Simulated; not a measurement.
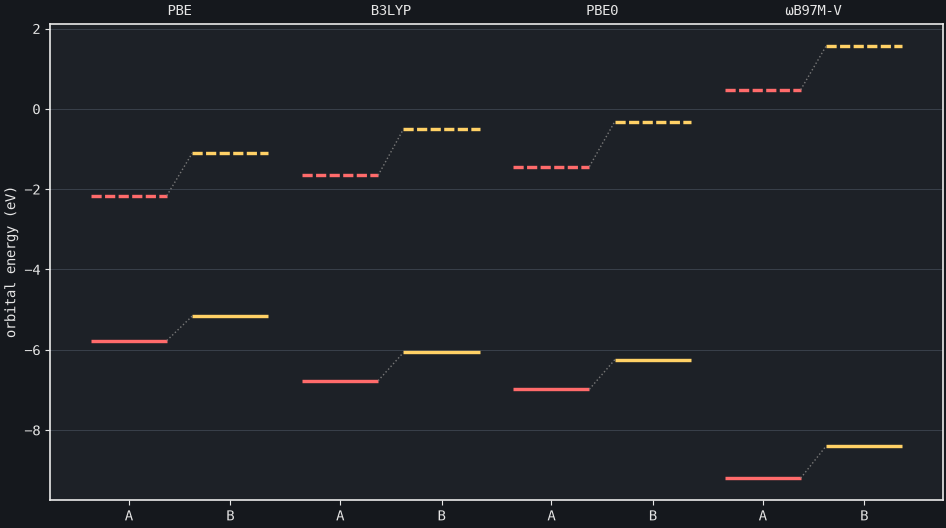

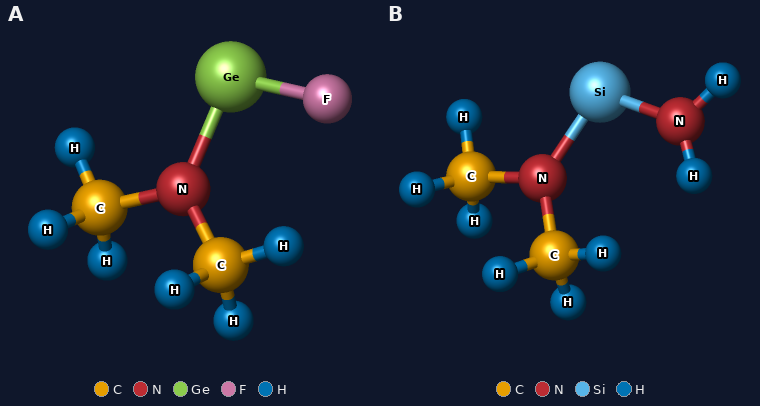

One change: A, C₂H₆FGeN (SMILES C[N](C)[Ge][F]), becomes B, C₂H₈N₂Si (SMILES CN(C)[Si]N). GeF (bound through Ge) on N is replaced by SiNH₂ (bound through Si). HOMO (solid) and LUMO (dashed) computed in def2-TZVPP at PBE0-D4/def2-TZVP geometries, both minima by their frequencies, gas phase. Empty levels above zero depend strongly on the basis.

What does the change do to HOMO and LUMO?

Answer. PBE: the HOMO rises by 0.61 eV, the LUMO rises by 1.06 eV, and the separation goes from 3.61 to 4.06 eV. B3LYP: the HOMO rises by 0.70 eV, the LUMO rises by 1.15 eV, and the separation goes from 5.11 to 5.57 eV. PBE0: the HOMO rises by 0.73 eV, the LUMO rises by 1.12 eV, and the separation goes from 5.55 to 5.93 eV. ωB97M-V: the HOMO rises by 0.80 eV, the LUMO rises by 1.09 eV, and the separation goes from 9.67 to 9.96 eV.

Do the functionals agree on the effect?

Answer. They agree on the direction for both levels; the HOMO shift lies between 0.61 and 0.80 eV and the LUMO shift between 1.06 and 1.15 eV, while the separations themselves differ by up to 6.1 eV between functionals.

Known limits of this run: one conformer of each flexible molecule.
